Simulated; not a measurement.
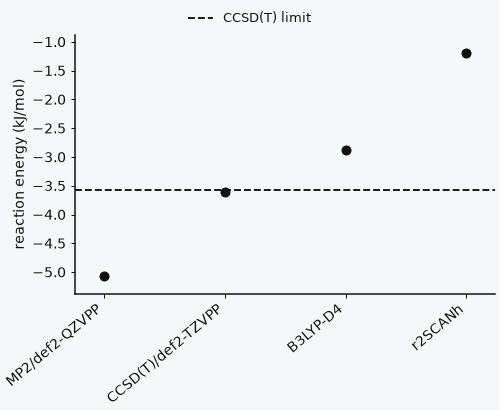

Electronic reaction energy of CH₈BNSi (CBN[SiH3]) + BSiNH₅Cl (BN[SiH2]Cl) → BSi₂NH₇Cl (BN([SiH3])[SiH2]Cl) + CH₆BN (CBN) (SMILES in brackets) at several levels (functionals in def2-TZVPP unless a basis is named), isolated molecules at PBE0-D4 triple-zeta geometries, minima by their frequencies, no zero-point or thermal terms. The line is frozen-core CCSD(T) at the basis limit (MP2 extrapolated from triple and quadruple zeta, plus CCSD(T) less MP2 in a smaller set). No dispersion term is added to r2SCANh. The distance of MP2/def2-QZVPP and CCSD(T)/def2-TZVPP to the limit includes basis error.

**Which level comes closest to the line (CCSD(T) limit), and which misses most?**

Closest CCSD(T)/def2-TZVPP (−3.6 kJ/mol), against −3.6 kJ/mol; farthest r2SCANh (−1.2 kJ/mol).

**Give the values.**

| level | kJ/mol | less CCSD(T) limit |
| --- | --- | --- |
| MP2/def2-QZVPP | −5.1 | −1.5 |
| CCSD(T)/def2-TZVPP | −3.6 | 0.0 |
| B3LYP-D4 | −2.9 | 0.7 |
| r2SCANh | −1.2 | 2.4 |
| CCSD(T) limit | −3.6 | 0.0 |

Note: one conformer of each flexible molecule.
